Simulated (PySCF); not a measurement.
**Atomic calculation for No⁶³⁺**

- system: No⁶³⁺, configuration 1s2 2s2 2p6 3s2 3p6 3d10 4s2 4p6 4d3, multiplicity 4.
- method: unrestricted PBE, even-tempered 18s14p8d4f3g, spin-free X2C-1e, Gaussian nucleus (PySCF)

**Input file**
```python
from pyscf import gto, scf, dft, mp, cc
mol = gto.M(atom="No 0 0 0", charge=63, spin=3, symmetry="D2h",
            basis=gto.etbs([(0, 18, 10, 2.5), (1, 14, 13, 2.5), (2, 8, 13, 2.5), (3, 4, 55, 2.7), (4, 3, 83, 2.7)]),
            nucmod="G")
mf = dft.UKS(mol, xc="PBE").sfx2c1e()
mf.irrep_nelec = {'Ag': (6, 6), 'B1g': (2, 1), 'B2g': (2, 1), 'B3g': (2, 1), 'B1u': (3, 3), 'B2u': (3, 3), 'B3u': (3, 3)}
mf.kernel()
```

The script is an equivalent of what the driver set up; the driver started from orbitals of its own, so the log can be shorter than this script's would be, and it computed the properties (radii, ⟨L²⟩, response) afterwards. It held the occupations shell by shell, which the script's counts by irreducible representation don't always enforce.

Hardware: 1 CPU thread, shared host.

**Log (extracts)**
```
damping factor = 0
level_shift factor = 0
DIIS = <class 'pyscf.scf.diis.CDIIS'>
diis_start_cycle = 1
diis_space = 10
diis_damp = 0
SCF conv_tol = 1e-09
SCF conv_tol_grad = None
number electrons alpha = 21  beta = 18
XC functionals = PBE
    J. P. Perdew, K. Burke, and M. Ernzerhof.,  Phys. Rev. Lett. 77, 3865 (1996)
    J. P. Perdew, K. Burke, and M. Ernzerhof.,  Phys. Rev. Lett. 78, 1396 (1997)
    J. P. Perdew, K. Burke, and M. Ernzerhof.,  Phys. Rev. Lett. 77, 3865 (1996)
    J. P. Perdew, K. Burke, and M. Ernzerhof.,  Phys. Rev. Lett. 78, 1396 (1997)
cycle= 1 E= -33289.4210904395  delta_E= -0.0492  |g|= 0.07  |ddm|= 0.0379
cycle= 2 E= -33289.4210931786  delta_E= -2.74e-06  |g|= 0.00222  |ddm|= 0.00172
cycle= 3 E= -33289.4210931959  delta_E= -1.74e-08  |g|= 0.000301  |ddm|= 0.000112
cycle= 4 E= -33289.4210931963  delta_E= -3.57e-10  |g|= 3.24e-06  |ddm|= 9.7e-06
converged SCF energy = -33289.4210931963  <S^2> = 3.7500201  2S+1 = 4.0000101
```

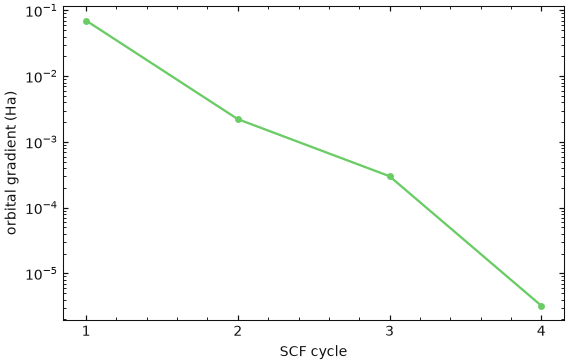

*Convergence: orbital gradient against the SCF cycle.*

The residual falls at every step. It goes from 0.070 to 3.2×10⁻⁶ in 4 steps.

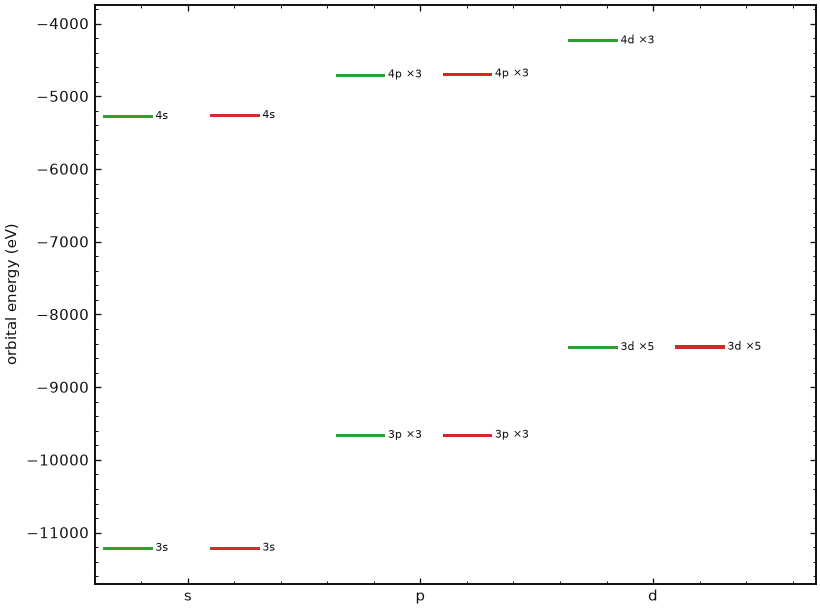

*Orbital energies of the mean field, from the top down to −11.21 keV, by angular momentum, α spin at the left of each column and β at the right; ×n counts the orbitals under one label.*

The highest filled orbital is 4d α at −4230 eV, the lowest empty one d α at −4227 eV.

**Key numbers**

```
      quantity                    value
       outcome                converged
  total energy      −33289.4211 hartree
          ⟨S²⟩                    3.750
          ⟨L²⟩                    12.00
SCF iterations                        4
      CPU time  1.7 s (integrals apart)
```
